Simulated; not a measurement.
# CH$_{3}$NO$_{2}$Si: what the fields show

The calculation's input:

```
crystal:
  periodic: [false, false, false]
  atoms:
    - {symbol: O, position_ang: [-0.371034, 2.020019, 0.302287]}
    - {symbol: C, position_ang: [-0.150546, 0.742172, 0.078121]}
    - {symbol: N, position_ang: [-0.602036, -0.004451, -0.872915]}
    - {symbol: Si, position_ang: [0.336302, -1.229099, -0.060303]}
    - {symbol: O, position_ang: [0.662709, 0.125928, 0.968991]}
    - {symbol: H, position_ang: [-0.959210, 2.328255, -0.399631]}
    - {symbol: H, position_ang: [1.558582, -1.732087, -0.723083]}
    - {symbol: H, position_ang: [-0.382667, -2.307939, 0.650633]}
basis:
  gaussian: {orbitals: def2-TZVPP}
hamiltonian: {xc: pbe0, dispersion: d4}
output: {orbitals: {seedname: orbitals}}
```

Run with:

```sh
dft run in.yaml --threads 2 --pin off --events-out ev --progress --plain --max-ram 4352MiB
```

Geometry: PBE0-D4/def2-TZVP.

All numbers below come from an electronic-structure code, RKS PBE0-D4/def2-TZVPP.

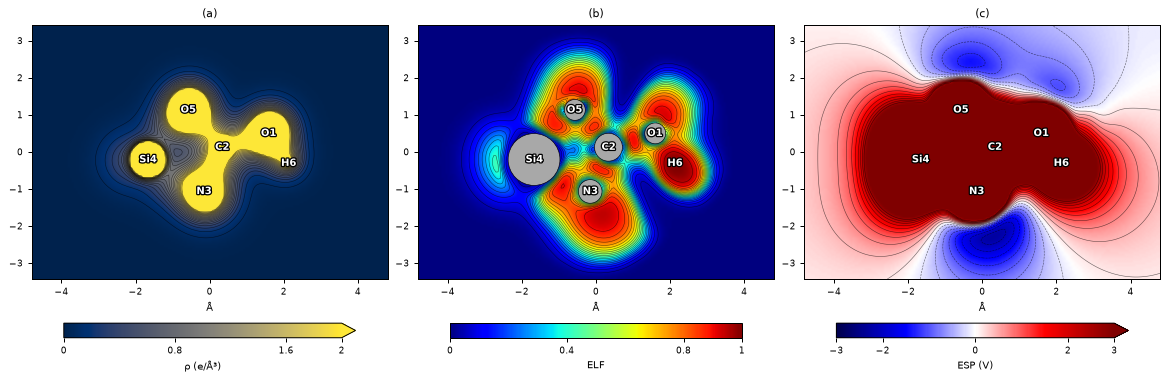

Figure 1. (a) electron density; (b) ELF; (c) molecular electrostatic potential on the plane of atoms O1, C2 and Si4. Grey discs cover the atomic cores in the ELF map.

Question: What do the fields say about this system?

Answer: Atoms in the plane: O, C, N, Si and H. C–N (1.29 Å): the density is about 2.8 e/Å³ at the midpoint; the ELF peaks at about 0.90 between the atoms: localised, covalent bonding. C–O (1.32 Å): ρ is about 2.6 e/Å³ halfway; the ELF peaks at about 0.90 between the atoms, as expected for a polar covalent bond. Si–O (1.73 Å): ρ is about 1 e/Å³ halfway; the ELF peaks at about 0.85 between the atoms, as expected for a shared but strongly polarised pair. Si–N (1.74 Å): ρ is about 1.1 e/Å³ halfway; the ELF peaks at about 0.90 between the atoms, as expected for a polar covalent bond. C–Si (2.04 Å): ρ at the midpoint is about 0.63 e/Å³; the ELF is about 0.25 at the midpoint. The ELF also peaks beside N3, O1 and O5, away from the bonds: lone-pair regions. In this plane, outside the dense part of the molecule, the potential is most negative (−2.3 V) near N3.

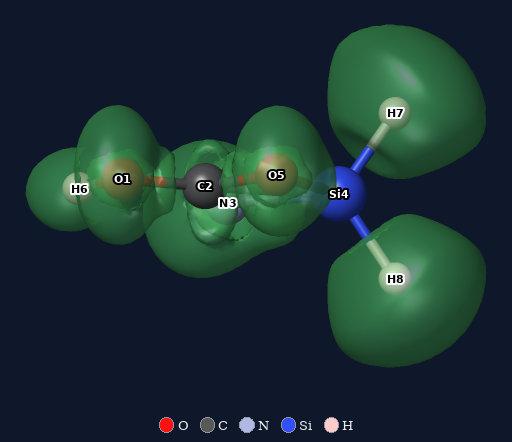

Figure 2. Isosurface of the ELF at 0.75 (green), seen at a tilt. Core shells and regions of very low density are left out.

Question: Describe the localisation domains.

Answer: The surface consists of two regions around hydrogen nuclei, one region on N in which the atom's valence shell and bonds are merged, one region on O in which the atom's valence shell and bonds are merged and one joined region spread over several atoms (H, O), in which their bonds and any lone pairs are merged.

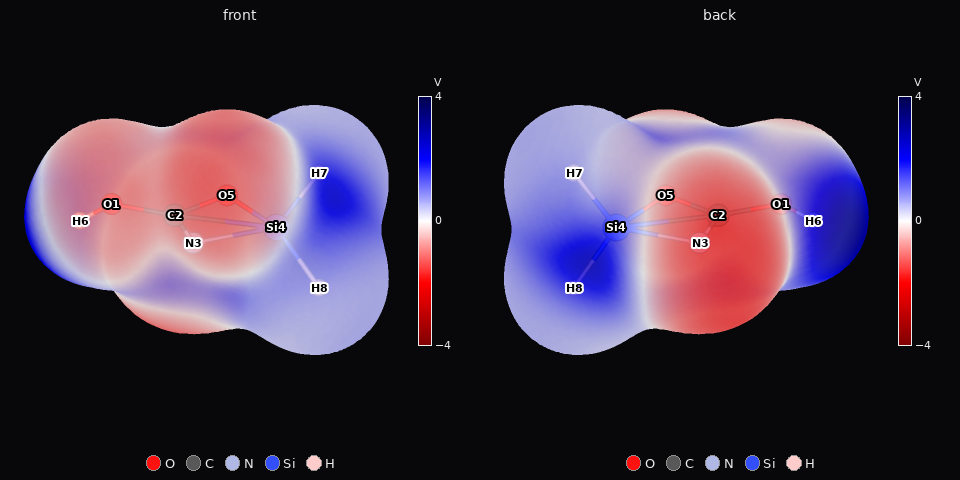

Figure 3. The molecular electrostatic potential painted on the density surface at 0.002 e/bohr³, seen from the front and from behind; the colour scale runs from red (negative) to blue (positive).

Question: Which sites attract a positive test charge, and which a negative one?

Answer: A positive charge is drawn to the negative regions and a negative charge to the positive ones. The most negative region (about −1.7 V) lies over N3, the most positive (about +3.1 V) over H6. N3 is a likely acceptor of a hydrogen bond.

Run time: the PBE0-D4/def2-TZVPP single point behind this (8 atoms in its input) needed 1.8 s of wall time on 2 threads of Intel Xeon Platinum 8581C. The host was shared, and the program was a development build.
